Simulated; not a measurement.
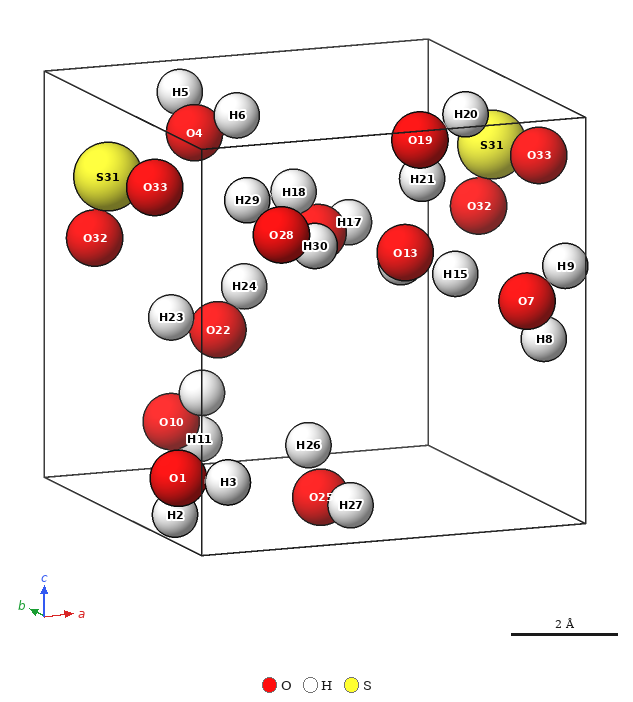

*The structure as given in the input (spheres-only view of the cell of the calculation, seen slightly off an axis; atoms are numbered from 1 in the order of the input).*

Molecular dynamics of H$_{20}$SO$_{12}$ (part 1 of 2)

The run: molecular dynamics of H$_{20}$SO$_{12}$ (disordered cell, 33 atoms in the cell). Method and program: DFT PBE-D3(BJ), scalar-relativistic, plane waves, PAW, no spin polarisation.

It belongs to a series of runs on one base structure; here: dynamics from the last frame of the run before. Figures and captions count atoms from 1; the log counts them from 0 in places.

### Input
```yaml
accuracy: low
crystal:
  lattice:
    - [7.863303, 0.0, 0.0]
    - [0.0, 7.863303, 0.0]
    - [0.0, 0.0, 7.863303]
  atoms:
    - { symbol: O, position: [0.0097696, 0.17159909, 0.15663738] }
    - { symbol: H, position: [0.02769239, 0.23664456, 0.05316372] }
    - { symbol: H, position: [0.10748712, 0.09521788, 0.15346209] }
    - { symbol: O, position: [0.2739074, 0.71354381, -0.11798506] }
    - { symbol: H, position: [0.27328524, 0.80579353, -0.03538376] }
    - { symbol: H, position: [0.34755136, 0.62473497, -0.06412146] }
    - { symbol: O, position: [0.87855704, 0.07572352, 0.5426068] }
    - { symbol: H, position: [0.93522875, 0.10765983, 0.43898324] }
    - { symbol: H, position: [0.97528034, 0.06857475, 0.62312457] }
    - { symbol: O, position: [0.31979784, 0.97391226, 0.117119] }
    - { symbol: H, position: [0.41590887, 1.02897846, 0.05599826] }
    - { symbol: H, position: [0.3652041, 0.88917413, 0.20048802] }
    - { symbol: O, position: [0.65576461, 0.30658627, 0.63508755] }
    - { symbol: H, position: [0.68825597, 0.41272263, 0.58837041] }
    - { symbol: H, position: [0.75018267, 0.21841714, 0.59223785] }
    - { symbol: O, position: [0.57531622, 0.66359989, 0.6221692] }
    - { symbol: H, position: [0.67972869, 0.72242327, 0.62793276] }
    - { symbol: H, position: [0.50886171, 0.65746848, 0.72907665] }
    - { symbol: O, position: [0.63258459, 0.15612243, 0.94328518] }
    - { symbol: H, position: [0.73790066, 0.1232566, 1.00436237] }
    - { symbol: H, position: [0.66164867, 0.21329425, 0.83428201] }
    - { symbol: O, position: [0.34233758, 0.73208931, 0.38805851] }
    - { symbol: H, position: [0.22411862, 0.7406644, 0.4258732] }
    - { symbol: H, position: [0.42225282, 0.76034843, 0.48299987] }
    - { symbol: O, position: [0.51788232, 0.50645259, 0.005349] }
    - { symbol: H, position: [0.50127219, 0.54431368, 0.12761603] }
    - { symbol: H, position: [0.54500372, 0.38354115, 0.0071457] }
    - { symbol: O, position: [0.27061089, 0.15309864, 0.73872787] }
    - { symbol: H, position: [0.21864283, 0.24336003, 0.81071893] }
    - { symbol: H, position: [0.37494463, 0.19540677, 0.69508269] }
    - { symbol: S, position: [1.00381181, 0.6037468, 0.81644666] }
    - { symbol: O, position: [1.00302087, 0.68744321, 0.64905175] }
    - { symbol: O, position: [1.0514871, 0.42368824, 0.8205919] }
basis:
  ecutwfc: 420.0
kpoints:
  mp_grid: { grid: [1, 1, 1] }
hamiltonian:
  xc: pbe
  dispersion: d3bj
scf:
  occupations: { method: fermi_dirac, width: 0.02 }
  lower_state_search: "off"
md:
  timestep: 0.5
  n_steps: 400
  ensemble: nvt_langevin
  temperature: 350.0
  initial_velocities: maxwell_boltzmann
  seed: 248212
  friction: 0.02
```

Launch command:
```bash
dft run input.yaml --threads 1 --pin off --max-ram 3072MiB --backend cpu --events-out ev --progress --plain --runs-dir out
```

### Log
```
Warning: md: disabling space-group detection — thermal motion breaks the input geometry's symmetry, so no spatial operation reduces the k-mesh or symmetrises the density; time reversal is kept, so that k and −k are solved as one point where they differ and the mesh holds both, and exact exchange and, on two spinor components, a DFT+U term hold to it where the run has them: on two components no moment then forms, and a state that bears one, which a typed moment (crystal.atoms[].spin; refused beside efield: under a hybrid functional) reaches, can lie lower, under hf by electronvolts; crystal.symmetry.detect: false (a key that needs symmetry detection or time reversal refuses this as the deck is read) with time_reversal: false beside it drops time reversal too
Engine: dft, x86_64-unknown-linux-gnu
Pseudopotentials: kind: paw
Pseudopotential: O, paw, valence charge 6, recommended cutoff 420 eV (normal), O.paw
Pseudopotential: H, paw, valence charge 1, recommended cutoff 420 eV (normal), H.paw
Pseudopotential: S, paw, valence charge 6, recommended cutoff 420 eV (normal), S.paw
Functional definition: PBE
  parameter kappa = 0.804
  parameter beta = 0.06672455060314922
  exchange = pbe_x(kappa = kappa, mu = beta*pi^2/3)
  correlation = pbe_c(beta = beta)
Crystal: 33 atoms, lattice volume = 486.200 Å³
Basis set: ecut = 420 eV, 9459 PW (Γ), exchange–correlation on 108×108×108 points (8 copies of the dense FFT grid, shifted against one another)
Bands: 82, of which v1, the nominal top of the filled ones, is band 49 counted from 1 (48 counted from 0)
Symmetry: 1 space group operations
k-points: 1
Non-local potential: O, projectors of the file, l = 0: 2, l = 1: 2, l = 2: 1
Non-local potential: H, projectors of the file, l = 0: 2, l = 1: 1
Non-local potential: S, projectors of the file, l = 0: 2, l = 1: 2, l = 2: 2
PAW form: soft (Blöchl's): semilocal exchange-correlation on the pseudo side does not see the compensation charge
PAW one-centre angular grid: O, 110 points (default); XC on 64 Gauss nodes
PAW one-centre angular grid: H, 110 points (default); XC on 64 Gauss nodes
PAW one-centre angular grid: S, 110 points (default); XC on 64 Gauss nodes
Initial density: superposition of atomic densities (neutral atoms: chi_scale 0, normalization atom), corrected by the library's trained network
Initial wavefunctions: pseudopotential atomic-orbital guess
Functional: x = pbe(κ = 0.804, μ = 0.2195149727645171), c = pbe(β = 0.06672455060314922)
SCF iter   1: F=—  HF=-8031.417976 eV  |F-HF|=—  |Δ(HF+E_count)|=         —  Δρ=3.32e-3  dr2=9.56e-2  ethr=1.77e-3  ⟨swp⟩=7.0  Hψ=393  notcnv=0  defer=10
preconditioner: auto → Resta (q_TF=auto, 2.089 Å⁻¹)  ε∞=2.0  [insulator: Δε(μ)=3.534 eV  Ē_g=16.478 eV  σ=0.020 eV  W_gap=1.00  n_scr=80 (ndim 8)  ℏωp=16.7 eV  f_vac=0.396  D(μ)=0.00/eV (n_scr^D=0)  ε∞_Penn≈2.0  vacuum switching on, ρ_ref=2.0e-2 e/Å³]
SCF iter   2: F=—  HF=-8031.375231 eV  |F-HF|=—  |Δ(HF+E_count)|=   4.27e-2  Δρ=1.87e-3  dr2=1.67e-2  ethr=9.76e-5  ⟨swp⟩=2.0  Hψ=126  notcnv=0  defer=28
SCF iter   3: F=—  HF=-8031.366793 eV  |F-HF|=—  |Δ(HF+E_count)|=   8.44e-3  Δρ=9.02e-4  dr2=4.15e-3  ethr=1.70e-5  ⟨swp⟩=2.0  Hψ=106  notcnv=0  defer=28
SCF iter   4: F=—  HF=-8031.365433 eV  |F-HF|=—  |Δ(HF+E_count)|=   1.36e-3  Δρ=4.36e-4  dr2=7.67e-4  ethr=4.23e-6  ⟨swp⟩=2.0  Hψ=106  notcnv=0  defer=28
SCF iter   5: F=—  HF=-8031.365315 eV  |F-HF|=—  |Δ(HF+E_count)|=   1.18e-4  Δρ=1.52e-4  dr2=7.46e-5  ethr=7.83e-7  ⟨swp⟩=2.0  Hψ=139  notcnv=0  defer=28
SCF iter   6: F=—  HF=-8031.365380 eV  |F-HF|=—  |Δ(HF+E_count)|=   6.47e-5  Δρ=5.25e-5  dr2=8.94e-6  ethr=7.61e-8  ⟨swp⟩=2.0  Hψ=103  notcnv=0  defer=28
SCF iter   7: F=—  HF=-8031.365865 eV  |F-HF|=—  |Δ(HF+E_count)|=   4.85e-4  Δρ=2.10e-5  dr2=1.48e-6  ethr=9.13e-9  ⟨swp⟩=2.0  Hψ=100  notcnv=0  defer=28
SCF iter   8: F=—  HF=-8031.365865 eV  |F-HF|=—  |Δ(HF+E_count)|=   1.46e-7  Δρ=7.74e-6  dr2=2.13e-7  ethr=1.51e-9  ⟨swp⟩=2.0  Hψ=101  notcnv=0  defer=28
SCF iter   9: F=—  HF=-8031.365865 eV  |F-HF|=—  |Δ(HF+E_count)|=   4.18e-8  Δρ=4.55e-6  dr2=8.57e-8  ethr=2.17e-10  ⟨swp⟩=3.0  Hψ=101  notcnv=0  defer=28
SCF iter  10: F=-8031.365865 eV  HF=-8031.365865 eV  |F-HF|=6.78e-10  |Δ(HF+E_count)|=   5.83e-9  Δρ=1.04e-6  dr2=3.33e-9  ethr=3.37e-11  ⟨swp⟩=3.0  Hψ=255  notcnv=0
SCF 1 converged in 10 iterations: F = -8031.365865 eV  dr2 = 3.33e-9
  greatest PAW one-centre occupation: 0.882 electrons in one spin orbital (limit 2), on the O atom at site 31 (counted from 0), in its partial waves of l = 0
md step     0: t =     0.00 fs  T =   339.4 K  F+E_penalty+E_count = -8031.36586503 eV  E_kin = 1.447712 eV  (10 SCF iters)
Initial density: handed on by an earlier stage of this run
Initial wavefunctions: those handed on with the density
iter 1 solved again at ethr=1.86e-5 eV; its pass at ethr=3.10e-3 eV (dr2=1.82e-2 eV) is discarded
SCF iter   1: F=—  HF=-8031.386859 eV  |F-HF|=—  |Δ(HF+E_count)|=         —  Δρ=2.78e-3  dr2=1.90e-2  ethr=1.86e-5  ⟨swp⟩=7.0  Hψ=427  notcnv=0
preconditioner: auto → Resta (q_TF=auto, 2.089 Å⁻¹)  ε∞=2.0  [insulator: Δε(μ)=3.074 eV  Ē_g=16.430 eV  σ=0.020 eV  W_gap=1.00  n_scr=80 (ndim 8)  ℏωp=16.7 eV  f_vac=0.398  D(μ)=0.00/eV (n_scr^D=0)  ε∞_Penn≈2.0  vacuum switching on, ρ_ref=2.0e-2 e/Å³]
SCF iter   2: F=—  HF=-8031.383555 eV  |F-HF|=—  |Δ(HF+E_count)|=   3.30e-3  Δρ=1.22e-3  dr2=2.72e-3  ethr=1.86e-5  ⟨swp⟩=4.0  Hψ=162  notcnv=0
SCF iter   3: F=—  HF=-8031.383366 eV  |F-HF|=—  |Δ(HF+E_count)|=   1.90e-4  Δρ=5.65e-4  dr2=5.23e-4  ethr=2.77e-6  ⟨swp⟩=2.0  Hψ=119  notcnv=0
SCF iter   4: F=—  HF=-8031.383446 eV  |F-HF|=—  |Δ(HF+E_count)|=   8.02e-5  Δρ=9.33e-5  dr2=2.37e-5  ethr=5.34e-7  ⟨swp⟩=2.0  Hψ=126  notcnv=0
SCF iter   5: F=—  HF=-8031.383975 eV  |F-HF|=—  |Δ(HF+E_count)|=   5.29e-4  Δρ=4.58e-5  dr2=8.42e-6  ethr=2.41e-8  ⟨swp⟩=2.0  Hψ=129  notcnv=0
SCF iter   6: F=—  HF=-8031.383974 eV  |F-HF|=—  |Δ(HF+E_count)|=   7.46e-7  Δρ=1.61e-5  dr2=1.13e-6  ethr=8.59e-9  ⟨swp⟩=2.0  Hψ=125  notcnv=0
SCF iter   7: F=—  HF=-8031.383974 eV  |F-HF|=—  |Δ(HF+E_count)|=   6.73e-8  Δρ=6.42e-6  dr2=1.55e-7  ethr=1.15e-9  ⟨swp⟩=2.0  Hψ=125  notcnv=0
SCF iter   8: F=—  HF=-8031.383974 eV  |F-HF|=—  |Δ(HF+E_count)|=   2.56e-8  Δρ=3.38e-6  dr2=4.60e-8  ethr=3.37e-11  ⟨swp⟩=5.0  Hψ=252  notcnv=0
SCF iter   9: F=-8031.383974 eV  HF=-8031.383974 eV  |F-HF|=6.33e-10  |Δ(HF+E_count)|=   3.70e-9  Δρ=6.63e-7  dr2=1.16e-9  ethr=3.37e-11  ⟨swp⟩=4.0  Hψ=220  notcnv=0
SCF 2 converged in 9 iterations: F = -8031.383974 eV  dr2 = 1.16e-9
md step     1: t =     0.50 fs  T =   352.1 K  F+E_penalty+E_count = -8031.38397404 eV  E_kin = 1.502108 eV  (9 SCF iters)
[... from here on the SCF iterations and repeated set-up lines of each step are left out, up to the last step ...]
md step     2: t =     1.00 fs  T =   334.8 K  F+E_penalty+E_count = -8031.36036331 eV  E_kin = 1.428113 eV  (9 SCF iters)
md step     3: t =     1.50 fs  T =   327.2 K  F+E_penalty+E_count = -8031.30454470 eV  E_kin = 1.395526 eV  (8 SCF iters)
md step     4: t =     2.00 fs  T =   334.7 K  F+E_penalty+E_count = -8031.23991241 eV  E_kin = 1.427593 eV  (8 SCF iters)
md step     5: t =     2.50 fs  T =   315.7 K  F+E_penalty+E_count = -8031.19622040 eV  E_kin = 1.346506 eV  (6 SCF iters)
md step     6: t =     3.00 fs  T =   305.5 K  F+E_penalty+E_count = -8031.19215027 eV  E_kin = 1.303032 eV  (6 SCF iters)
md step     7: t =     3.50 fs  T =   322.0 K  F+E_penalty+E_count = -8031.22128341 eV  E_kin = 1.373725 eV  (6 SCF iters)
md step     8: t =     4.00 fs  T =   340.9 K  F+E_penalty+E_count = -8031.26922113 eV  E_kin = 1.454031 eV  (7 SCF iters)
md step     9: t =     4.50 fs  T =   344.5 K  F+E_penalty+E_count = -8031.31473720 eV  E_kin = 1.469331 eV  (6 SCF iters)
md step    10: t =     5.00 fs  T =   349.8 K  F+E_penalty+E_count = -8031.33721449 eV  E_kin = 1.492154 eV  (8 SCF iters)
md step    11: t =     5.50 fs  T =   351.2 K  F+E_penalty+E_count = -8031.33213705 eV  E_kin = 1.497981 eV  (6 SCF iters)
md step    12: t =     6.00 fs  T =   349.4 K  F+E_penalty+E_count = -8031.30435162 eV  E_kin = 1.490408 eV  (6 SCF iters)
md step    13: t =     6.50 fs  T =   347.0 K  F+E_penalty+E_count = -8031.26871246 eV  E_kin = 1.479990 eV  (6 SCF iters)
md step    14: t =     7.00 fs  T =   341.2 K  F+E_penalty+E_count = -8031.25409660 eV  E_kin = 1.455574 eV  (6 SCF iters)
md step    15: t =     7.50 fs  T =   346.5 K  F+E_penalty+E_count = -8031.27582524 eV  E_kin = 1.478205 eV  (6 SCF iters)
md step    16: t =     8.00 fs  T =   376.9 K  F+E_penalty+E_count = -8031.32854383 eV  E_kin = 1.607607 eV  (6 SCF iters)
md step    17: t =     8.50 fs  T =   391.4 K  F+E_penalty+E_count = -8031.37897028 eV  E_kin = 1.669729 eV  (6 SCF iters)
md step    18: t =     9.00 fs  T =   390.0 K  F+E_penalty+E_count = -8031.39365292 eV  E_kin = 1.663376 eV  (6 SCF iters)
md step    19: t =     9.50 fs  T =   376.6 K  F+E_penalty+E_count = -8031.36237119 eV  E_kin = 1.606481 eV  (6 SCF iters)
md step    20: t =    10.00 fs  T =   351.0 K  F+E_penalty+E_count = -8031.29065772 eV  E_kin = 1.497016 eV  (8 SCF iters)
md step    21: t =    10.50 fs  T =   323.2 K  F+E_penalty+E_count = -8031.19597756 eV  E_kin = 1.378473 eV  (5 SCF iters)
md step    22: t =    11.00 fs  T =   307.6 K  F+E_penalty+E_count = -8031.10028239 eV  E_kin = 1.312080 eV  (6 SCF iters)
md step    23: t =    11.50 fs  T =   286.9 K  F+E_penalty+E_count = -8031.03682415 eV  E_kin = 1.223849 eV  (6 SCF iters)
md step    24: t =    12.00 fs  T =   283.5 K  F+E_penalty+E_count = -8031.01222079 eV  E_kin = 1.209162 eV  (7 SCF iters)
md step    25: t =    12.50 fs  T =   281.7 K  F+E_penalty+E_count = -8031.02688888 eV  E_kin = 1.201584 eV  (6 SCF iters)
md step    26: t =    13.00 fs  T =   280.5 K  F+E_penalty+E_count = -8031.06993783 eV  E_kin = 1.196576 eV  (6 SCF iters)
md step    27: t =    13.50 fs  T =   293.2 K  F+E_penalty+E_count = -8031.11791629 eV  E_kin = 1.250747 eV  (7 SCF iters)
md step    28: t =    14.00 fs  T =   299.6 K  F+E_penalty+E_count = -8031.15704813 eV  E_kin = 1.277959 eV  (6 SCF iters)
md step    29: t =    14.50 fs  T =   296.2 K  F+E_penalty+E_count = -8031.16363856 eV  E_kin = 1.263322 eV  (6 SCF iters)
md step    30: t =    15.00 fs  T =   299.4 K  F+E_penalty+E_count = -8031.13418300 eV  E_kin = 1.277078 eV  (9 SCF iters)
md step    31: t =    15.50 fs  T =   309.3 K  F+E_penalty+E_count = -8031.07902527 eV  E_kin = 1.319278 eV  (6 SCF iters)
md step    32: t =    16.00 fs  T =   286.0 K  F+E_penalty+E_count = -8031.01116321 eV  E_kin = 1.220031 eV  (7 SCF iters)
md step    33: t =    16.50 fs  T =   282.9 K  F+E_penalty+E_count = -8030.96474935 eV  E_kin = 1.206598 eV  (6 SCF iters)
md step    34: t =    17.00 fs  T =   289.2 K  F+E_penalty+E_count = -8030.96360535 eV  E_kin = 1.233641 eV  (6 SCF iters)
md step    35: t =    17.50 fs  T =   304.5 K  F+E_penalty+E_count = -8031.01927061 eV  E_kin = 1.298798 eV  (6 SCF iters)
md step    36: t =    18.00 fs  T =   328.6 K  F+E_penalty+E_count = -8031.12234319 eV  E_kin = 1.401540 eV  (7 SCF iters)
md step    37: t =    18.50 fs  T =   349.5 K  F+E_penalty+E_count = -8031.22996201 eV  E_kin = 1.490644 eV  (6 SCF iters)
md step    38: t =    19.00 fs  T =   383.5 K  F+E_penalty+E_count = -8031.29131796 eV  E_kin = 1.635786 eV  (7 SCF iters)
md step    39: t =    19.50 fs  T =   366.1 K  F+E_penalty+E_count = -8031.28055319 eV  E_kin = 1.561708 eV  (6 SCF iters)
md step    40: t =    20.00 fs  T =   348.6 K  F+E_penalty+E_count = -8031.20952090 eV  E_kin = 1.487059 eV  (9 SCF iters)
md step    41: t =    20.50 fs  T =   325.1 K  F+E_penalty+E_count = -8031.10392293 eV  E_kin = 1.386549 eV  (7 SCF iters)
md step    42: t =    21.00 fs  T =   310.8 K  F+E_penalty+E_count = -8031.00202629 eV  E_kin = 1.325658 eV  (7 SCF iters)
md step    43: t =    21.50 fs  T =   296.8 K  F+E_penalty+E_count = -8030.93145796 eV  E_kin = 1.266175 eV  (7 SCF iters)
md step    44: t =    22.00 fs  T =   285.1 K  F+E_penalty+E_count = -8030.91098809 eV  E_kin = 1.216121 eV  (7 SCF iters)
md step    45: t =    22.50 fs  T =   282.5 K  F+E_penalty+E_count = -8030.94837083 eV  E_kin = 1.204826 eV  (6 SCF iters)
md step    46: t =    23.00 fs  T =   303.2 K  F+E_penalty+E_count = -8031.01667865 eV  E_kin = 1.293112 eV  (6 SCF iters)
md step    47: t =    23.50 fs  T =   315.9 K  F+E_penalty+E_count = -8031.08531758 eV  E_kin = 1.347333 eV  (7 SCF iters)
md step    48: t =    24.00 fs  T =   333.6 K  F+E_penalty+E_count = -8031.14418262 eV  E_kin = 1.422943 eV  (7 SCF iters)
md step    49: t =    24.50 fs  T =   338.5 K  F+E_penalty+E_count = -8031.18752125 eV  E_kin = 1.443716 eV  (7 SCF iters)
md step    50: t =    25.00 fs  T =   356.9 K  F+E_penalty+E_count = -8031.21136823 eV  E_kin = 1.522209 eV  (9 SCF iters)
md step    51: t =    25.50 fs  T =   361.0 K  F+E_penalty+E_count = -8031.21518590 eV  E_kin = 1.539800 eV  (7 SCF iters)
md step    52: t =    26.00 fs  T =   359.5 K  F+E_penalty+E_count = -8031.20130474 eV  E_kin = 1.533587 eV  (7 SCF iters)
md step    53: t =    26.50 fs  T =   367.9 K  F+E_penalty+E_count = -8031.17269650 eV  E_kin = 1.569371 eV  (7 SCF iters)
```

Run time: the PBE-D3(BJ) dynamics run behind this (33 atoms in its input) took 9.2 min of wall time on one thread of AMD EPYC 9R14 (Zen 4), with a peak memory of 0.62 GiB. The host was shared, so the time is rough. The program was a development build.
